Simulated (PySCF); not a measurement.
**Atomic calculation for I²⁺**

I²⁺, configuration 1s2 2s2 2p6 3s2 3p6 3d10 4s2 4p6 4d10 5s1 5p4, multiplicity 4. Computed at this level: unrestricted PBE0, x2c-TZVPPall plus 1 even-tempered diffuse shell per l, spin-free X2C-1e, Gaussian nucleus (PySCF).

**Input**
```python
from pyscf import gto, scf, dft, mp, cc
import basis_set_exchange as bse
mol = gto.M(atom="I 0 0 0", charge=2, spin=3, symmetry="D2h",
            basis=gto.basis.parse(bse.get_basis("x2c-TZVPPall", elements=["I"], fmt="nwchem", augment_diffuse=1)),
            nucmod="G")
mf = dft.UKS(mol, xc="PBE0").sfx2c1e()
mf.irrep_nelec = {'Ag': (9, 8), 'B1g': (2, 2), 'B2g': (2, 2), 'B3g': (2, 2), 'B1u': (4, 3), 'B2u': (4, 4), 'B3u': (4, 3)}
mf.kernel()
```

The script is an equivalent of what the driver set up; the driver started from orbitals of its own, so the log can be shorter than this script's would be, and it computed the properties (radii, ⟨L²⟩, response) afterwards. It held the occupations shell by shell, which the script's counts by irreducible representation don't always enforce.

**Log (extracts)**
```
damping factor = 0
level_shift factor = 0
DIIS = <class 'pyscf.scf.diis.CDIIS'>
diis_start_cycle = 1
diis_space = 10
diis_damp = 0
SCF conv_tol = 1e-09
SCF conv_tol_grad = None
number electrons alpha = 27  beta = 24
XC functionals = PBE0
    C. Adamo and V. Barone.,  J. Chem. Phys. 110, 6158 (1999)
    M. Ernzerhof and G. E. Scuseria.,  J. Chem. Phys. 110, 5029 (1999)
cycle= 1 E= -7113.71903085634  delta_E= -0.0103  |g|= 0.0236  |ddm|= 0.235
cycle= 2 E= -7113.71915147197  delta_E= -0.000121  |g|= 0.006  |ddm|= 0.0296
cycle= 3 E= -7113.71915830689  delta_E= -6.83e-06  |g|= 0.00353  |ddm|= 0.0079
cycle= 4 E= -7113.71916010068  delta_E= -1.79e-06  |g|= 0.00022  |ddm|= 0.00259
cycle= 5 E= -7113.71916014695  delta_E= -4.63e-08  |g|= 6.44e-06  |ddm|= 0.000543
cycle= 6 E= -7113.71916014698  delta_E= -3.27e-11  |g|= 6.35e-07  |ddm|= 1.18e-05
converged SCF energy = -7113.71916014698  <S^2> = 3.7532728  2S+1 = 4.0016361
```

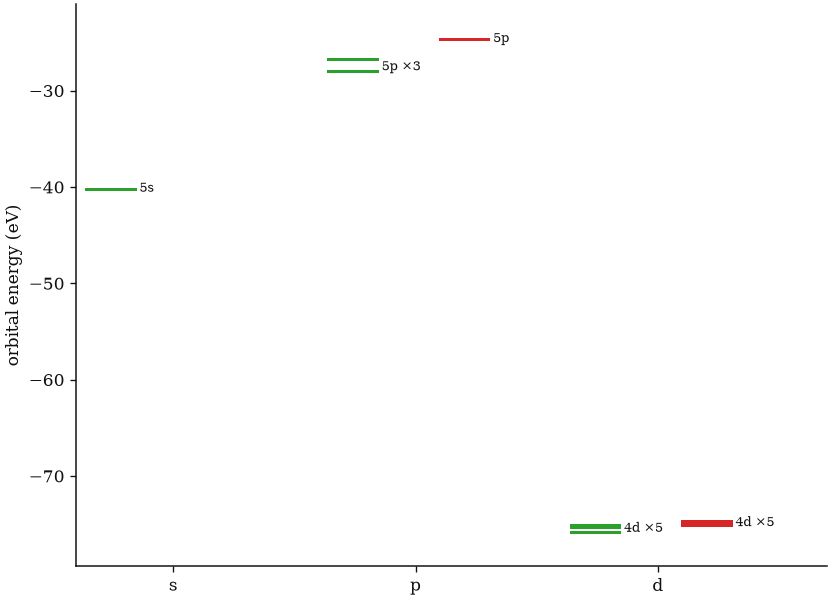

*Orbital energies of the mean field, from the top down to −75.8 eV, by angular momentum, α spin at the left of each column and β at the right; ×n counts the orbitals under one label. Empty levels that the record names by l alone aren't drawn.*

The highest filled orbital is 5p β at −24.6 eV, the lowest empty one s β at −33.7 eV.

**Key numbers**

| quantity | value |
| --- | --- |
| outcome | converged |
| total energy | −7113.7192 hartree |
| ⟨S²⟩ | 3.753 |
| ⟨L²⟩ | 2.02 |
| SCF iterations | 6 |
| hardware | 1 CPU thread, shared host |
| CPU time | 18 s (integrals apart) |

**Notes**

The driver held the occupations shell by shell, and empty s levels lie below the filled 5p. This is not the ground configuration of the species. Limits: unstable response matrix: no polarizability.
